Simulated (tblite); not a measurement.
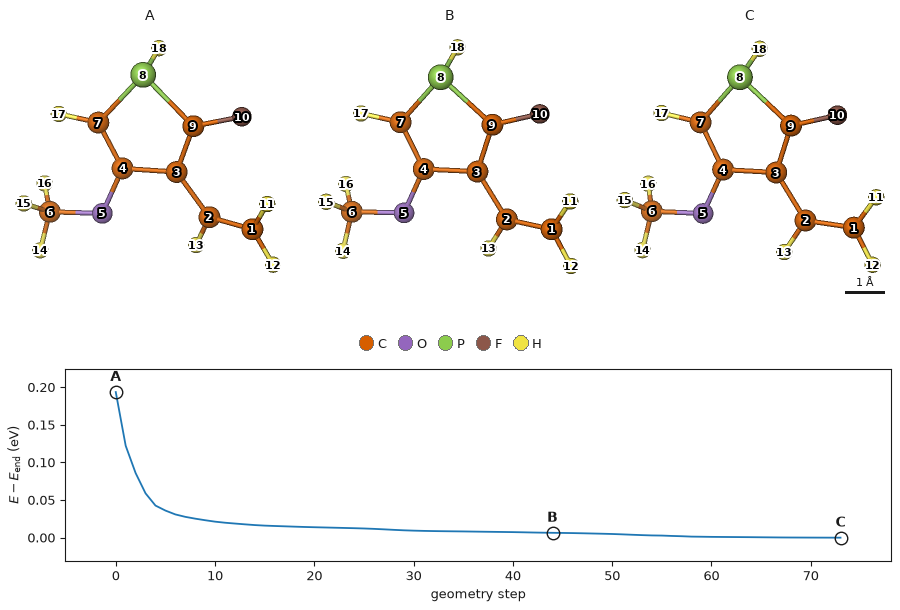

Frames of a relaxation of C7H8FOP, marked on the history of the run. The picture is a ball-and-stick view, seen at a tilt.

Method: tblite, GFN2-xTB geometry optimisation, gas phase. 

Q: What happens along the run?

A: The largest moves after the best rigid fit, 0.55 Å, are those of H11 and H13. By element the largest moves are H 0.55 Å, F 0.20 Å, C 0.19 Å, P 0.11 Å, O 0.02 Å. Among the contacts that change: C7–P8 1.872 → 1.796 Å, P8–C9 1.849 → 1.812 Å, C4–O5 1.378 → 1.349 Å, C1–C2 1.351 → 1.329 Å. Bond angles that change, for instance: C2–C3–C9 124.0° → 129.3°, C2–C3–C4 124.3° → 120.7°, C9–P8–H18 98.1° → 95.3°. Groups turn about C2–C3 by about 20°. Over 73 geometry steps the energy falls by 0.194 eV. From step 0 to 44: H13 moves most (0.27 Å), energy −0.187 eV. From step 44 to 73: H11 moves most (0.33 Å), energy −0.006 eV.
